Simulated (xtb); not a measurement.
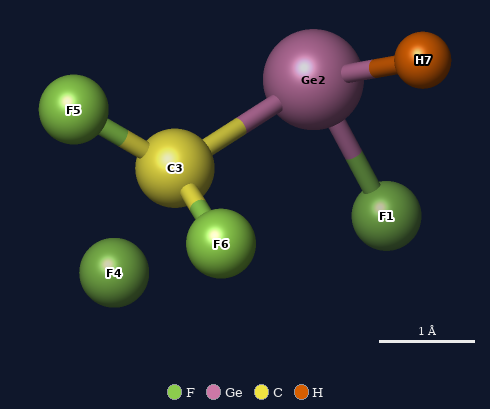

The structure (ball-and-stick view, seen at a tilt; atoms are numbered from 1 in the order of the input). Sticks mark near contacts. Bond lengths as drawn: C–F 1.32 to 1.33 Å, C–Ge 1.95 Å, F–Ge 1.76 Å and Ge–H 1.66 Å.

Property calculation, with input and output: CHF4Ge

CHF4Ge, multiplicity 2, computed with GFN2-xTB (xtb 6.7.1).

### The input (struc.xyz)
```
7

F     -0.45445    -1.96701     0.54279
Ge     0.65461    -1.06419    -0.47971
C     -0.24096     0.66062    -0.30079
F     -1.75393     0.58752    -0.40575
F      0.02594     1.69761    -1.07680
F     -0.20143     1.06321     0.96310
H      1.85089    -1.03180     0.66494
```

### File input.inp
```
$chrg 0
$spin 1
$end
```

Command:
```bash
xtb struc.xyz --vfukui --json --input input.inp -P 1 > run.log 2> xtb.err
```

### Output
```
* xtb version 6.7.1
   ID    Z sym.   atoms
    1    9 F      1, 4-6
    2   32 Ge     2
    3    6 C      3
    4    1 H      7

           -------------------------------------------------
          |                Calculation Setup                |
           -------------------------------------------------

          program call               : xtb struc.xyz --vfukui --json --input input.inp -P 1
          coordinate file            : struc.xyz
          omp threads                :                     1

           -------------------------------------------------
          |                 G F N 2 - x T B                 |
           -------------------------------------------------

      * Hamiltonian:
        H0-scaling (s, p, d)           1.850000    2.230000    2.230000
        zeta-weighting                 0.500000
      * Dispersion:
        s8                             2.700000
        a1                             0.520000
        a2                             5.000000
        s9                             5.000000
      * Repulsion:
        kExp                           1.500000    1.000000
        rExp                           1.000000
      * Coulomb:
        alpha                          2.000000
        third order                    shell-resolved
        anisotropic                    true
        a3                             3.000000
        a5                             4.000000
        cn-shift                       1.200000
        cn-exp                         4.000000
        max-rad                        5.000000

          ...................................................
          :                      SETUP                      :
          :.................................................:
          :  # basis functions                  31          :
          :  # atomic orbitals                  30          :
          :  # shells                           14          :
          :  # electrons                        37          :
          :  max. iterations                   250          :
          :  Hamiltonian                  GFN2-xTB          :
          :  restarted?                      false          :
          :  GBSA solvation                  false          :
          :  PC potential                    false          :
          :  electronic temp.          300.0000000     K    :
          :  accuracy                    1.0000000          :
          :  -> integral cutoff          0.2500000E+02      :
          :  -> integral neglect         0.1000000E-07      :
          :  -> SCF convergence          0.1000000E-05 Eh   :
          :  -> wf. convergence          0.1000000E-03 e    :
          :  Broyden damping             0.4000000          :
          :  net charge                          0          :
          :  unpaired electrons                  1          :
          ...................................................

 iter      E             dE          RMSdq      gap      omega  full diag
   1    -22.9741244 -0.229741E+02  0.684E+00    3.64       0.0  T
   2    -23.1786788 -0.204554E+00  0.107E+01    3.31       1.0  T
   3    -23.4322124 -0.253534E+00  0.703E+00    4.45       1.0  T
   4    -23.5377261 -0.105514E+00  0.227E+00    4.95       1.0  T
   5    -23.5388357 -0.110956E-02  0.528E-01    4.87       1.0  T
   6    -23.5391901 -0.354406E-03  0.266E-01    4.88       1.0  T
   7    -23.5393348 -0.144675E-03  0.137E-01    4.87       1.0  T
   8    -23.5393395 -0.478855E-05  0.503E-02    4.87       1.0  T
   9    -23.5393409 -0.131978E-05  0.112E-02    4.87       3.4  T
  10    -23.5393412 -0.304918E-06  0.573E-03    4.88       6.6  T
  11    -23.5393413 -0.865757E-07  0.106E-03    4.87      35.6  T
  12    -23.5393413 -0.143996E-08  0.391E-04    4.87      96.7  T
  13    -23.5393413 -0.258133E-09  0.655E-05    4.87     576.8  T

   *** convergence criteria satisfied after 13 iterations ***

         #    Occupation            Energy/Eh            Energy/eV
      -------------------------------------------------------------
         1        2.0000           -0.9046642             -24.6172
       ...           ...                  ...                  ...
        13        2.0000           -0.5293739             -14.4050
        14        2.0000           -0.5273716             -14.3505
        15        2.0000           -0.5226378             -14.2217
        16        2.0000           -0.5172357             -14.0747
        17        2.0000           -0.5154981             -14.0274
        18        2.0000           -0.4825385             -13.1305
        19        1.0000           -0.4242390             -11.5441 (HOMO)
        20                         -0.2450905              -6.6693 (LUMO)
        21                         -0.1873092              -5.0969
        22                         -0.1457918              -3.9672
        23                         -0.0624473              -1.6993
        24                         -0.0328196              -0.8931
       ...                                ...                  ...
        30                          0.7556187              20.5614
      -------------------------------------------------------------
                  HL-Gap            0.1791485 Eh            4.8749 eV
             Fermi-level           -0.3940268 Eh          -10.7220 eV

 SCC (total)                   0 d,  0 h,  0 min,  0.004 sec
 SCC setup                      ...        0 min,  0.000 sec (  1.157%)
 Dispersion                     ...        0 min,  0.000 sec (  0.446%)
 classical contributions        ...        0 min,  0.000 sec (  0.097%)
 integral evaluation            ...        0 min,  0.001 sec ( 13.706%)
 iterations                     ...        0 min,  0.002 sec ( 59.791%)
 molecular gradient             ...        0 min,  0.001 sec ( 22.824%)
 printout                       ...        0 min,  0.000 sec (  1.759%)

         :::::::::::::::::::::::::::::::::::::::::::::::::::::
         ::                     SUMMARY                     ::
         :::::::::::::::::::::::::::::::::::::::::::::::::::::
         :: total energy             -23.500833633851 Eh    ::
         :: gradient norm              0.122675612860 Eh/a0 ::
         :: HOMO-LUMO gap              4.874878820634 eV    ::
         ::.................................................::
         :: SCC energy               -23.539340305664 Eh    ::
         :: -> isotropic ES            0.035697086961 Eh    ::
         :: -> anisotropic ES          0.002926851155 Eh    ::
         :: -> anisotropic XC         -0.014321948039 Eh    ::
         :: -> dispersion             -0.003709874108 Eh    ::
         :: repulsion energy           0.038506671813 Eh    ::
         :: add. restraining           0.000000000000 Eh    ::
         :: total charge               0.000000000000 e     ::
         :::::::::::::::::::::::::::::::::::::::::::::::::::::

Fukui index Calculation

Run single point for reduced species

 iter      E             dE          RMSdq      gap      omega  full diag
   1    -23.7991735 -0.237992E+02  0.618E+00    4.87       0.0  T
   2    -23.8276626 -0.284892E-01  0.566E+00    4.77       1.0  T
   3    -23.8319769 -0.431431E-02  0.279E+00    4.83       1.0  T
   4    -23.8331597 -0.118276E-02  0.963E-01    4.73       1.0  T
   5    -23.8334386 -0.278920E-03  0.227E-01    4.81       1.0  T
   6    -23.8335955 -0.156846E-03  0.729E-02    4.80       1.0  T
   7    -23.8336002 -0.473886E-05  0.354E-02    4.79       1.1  T
   8    -23.8336007 -0.540515E-06  0.290E-03    4.79      13.0  T
   9    -23.8336007 -0.827389E-08  0.855E-04    4.79      44.2  T
  10    -23.8336007 -0.140808E-09  0.287E-04    4.79     131.8  T
     SCC iter.                  ...        0 min,  0.002 sec
     gradient                   ...        0 min,  0.001 sec

Run single point for oxidized species

 iter      E             dE          RMSdq      gap      omega  full diag
   1    -22.9501696 -0.229502E+02  0.618E+00    1.59       0.0  T
   2    -22.9313486  0.188210E-01  0.402E+00    0.90       1.0  T
   3    -22.8906704  0.406781E-01  0.345E+00    1.90       1.0  T
   4    -22.9789828 -0.883123E-01  0.194E+00    1.44       1.0  T
   5    -22.9809340 -0.195120E-02  0.130E+00    1.42       1.0  T
   6    -22.9868029 -0.586895E-02  0.565E-01    1.30       1.0  T
   7    -22.9874016 -0.598710E-03  0.231E-01    1.28       1.0  T
   8    -22.9874339 -0.322753E-04  0.838E-02    1.27       1.0  T
   9    -22.9874490 -0.150636E-04  0.430E-02    1.26       1.0  T
  10    -22.9874535 -0.456666E-05  0.192E-02    1.26       2.0  T
  11    -22.9874543 -0.719645E-06  0.132E-03    1.26      28.7  T
  12    -22.9874543 -0.546656E-08  0.150E-03    1.26      25.3  T
  13    -22.9874543 -0.273167E-08  0.476E-04    1.26      79.4  T
  14    -22.9874543 -0.250186E-09  0.112E-04    1.26     337.4  T
     SCC iter.                  ...        0 min,  0.002 sec
     gradient                   ...        0 min,  0.001 sec

Fukui functions:
     #        f(+)     f(-)     f(0)
     1F       0.157    0.154    0.155
     2Ge      0.192    0.200    0.196
     3C       0.047    0.042    0.045
     4F       0.105    0.134    0.120
     5F       0.093    0.118    0.105
     6F       0.088    0.113    0.100
     7H       0.317    0.240    0.279

           -------------------------------------------------
          |                Property Printout                |
           -------------------------------------------------

    * Orbital Energies and Occupations

         #    Occupation            Energy/Eh            Energy/eV
      -------------------------------------------------------------
         1        2.0000           -0.9046642             -24.6172
       ...           ...                  ...                  ...
         7        2.0000           -0.6393294             -17.3970
         8        2.0000           -0.6241402             -16.9837
         9        2.0000           -0.6062518             -16.4970
        10        2.0000           -0.5713991             -15.5486
        11        2.0000           -0.5617328             -15.2855
        12        2.0000           -0.5511215             -14.9968
        13        2.0000           -0.5293739             -14.4050
        14        2.0000           -0.5273716             -14.3505
        15        2.0000           -0.5226378             -14.2217
        16        2.0000           -0.5172357             -14.0747
        17        2.0000           -0.5154981             -14.0274
        18        2.0000           -0.4825385             -13.1305
        19        1.0000           -0.4242390             -11.5441 (HOMO)
        20                         -0.2450905              -6.6693 (LUMO)
        21                         -0.1873092              -5.0969
        22                         -0.1457918              -3.9672
        23                         -0.0624473              -1.6993
        24                         -0.0328196              -0.8931
        25                          0.0312105               0.8493
        26                          0.0766254               2.0851
        27                          0.1033227               2.8116
        28                          0.1647327               4.4826
        29                          0.7044904              19.1702
        30                          0.7556187              20.5614
      -------------------------------------------------------------
                  HL-Gap            0.1791485 Eh            4.8749 eV
             Fermi-level           -0.3940268 Eh          -10.7220 eV

     #   Z          covCN         q      C6AA      α(0)
     1   9          0.715    -0.233    11.592     4.020
     2  32          2.487     0.326   217.336    29.028
     3   6          3.222     0.377    20.090     7.286
     4   9          0.771    -0.231    11.558     4.016
     5   9          0.791    -0.151    10.740     3.871
     6   9          0.815    -0.140    10.630     3.852
     7   1          0.855     0.052     2.312     2.382

 Mol. C6AA /au·bohr⁶  :       1110.642603
 Mol. C8AA /au·bohr⁸  :      49163.020569
 Mol. α(0) /au        :         54.454877

Wiberg/Mayer (AO) data.
largest (>0.10) Wiberg bond orders for each atom

 ---------------------------------------------------------------------------
     #   Z sym  total        # sym  WBO       # sym  WBO       # sym  WBO
 ---------------------------------------------------------------------------
     1   9      1.297 --     2      1.199
     2  32      2.900 --     1      1.199     7      0.762     3      0.710
     3   6      3.724 --     5      1.022     6      1.009     4      0.854
                             2      0.710
     4   9      1.060 --     3      0.854
     5   9      1.189 --     3      1.022
     6   9      1.212 --     3      1.009
     7   1      0.950 --     2      0.762
 ---------------------------------------------------------------------------

Topologies differ in total number of bonds
Writing topology from bond orders to xtbtopo.mol

molecular dipole:
                 x           y           z       tot (Debye)
 q only:        1.424      -0.441      -0.454
   full:        1.469      -0.237      -0.672       4.151
molecular quadrupole (traceless):
                xx          xy          yy          xz          yz          zz
 q only:        0.745      -1.787      -2.264      -0.462       2.636       1.519
  q+dip:        0.805      -1.467      -3.264      -0.075       3.462       2.458
   full:        0.271      -1.314      -2.608       0.078       3.803       2.337

           -------------------------------------------------
          | TOTAL ENERGY              -23.500833633851 Eh   |
          | GRADIENT NORM               0.122675612860 Eh/α |
          | HOMO-LUMO GAP               4.874878820634 eV   |
           -------------------------------------------------

------------------------------------------------------------------------
------------------------------------------------------------------------
 total:
 *  cpu-time:     0 d,  0 h,  0 min,  0.017 sec
 * ratio c/w:     1.000 speedup
 SCF:
 *  cpu-time:     0 d,  0 h,  0 min,  0.004 sec
 * ratio c/w:     1.000 speedup
```

### Standard error
```
normal termination of xtb
```

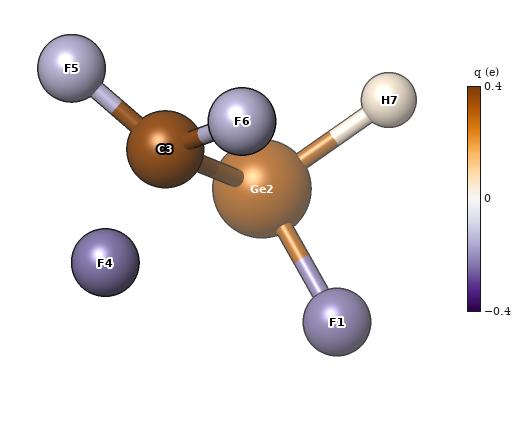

Mulliken charges, as the colour of each atom (ball-and-stick view, seen at a tilt; atoms are numbered from 1 in the order of the input). By element: F −0.23 to −0.14, Ge +0.33, C +0.38 and H +0.05 e.

### Summary

```json
{"quantity": "outcome", "value": "converged"}
{"quantity": "electrons treated", "value": "37"}
{"quantity": "total energy", "value": "−23.500834 hartree"}
{"quantity": "dispersion energy", "value": "−0.003710 hartree"}
{"quantity": "basis functions", "value": "31"}
{"quantity": "dipole moment", "value": "4.15 D"}
{"quantity": "hardware", "value": "1 thread of Arm Neoverse V2, 112 GiB of memory available, shared host"}
{"quantity": "peak memory", "value": "0.071 GiB"}
```
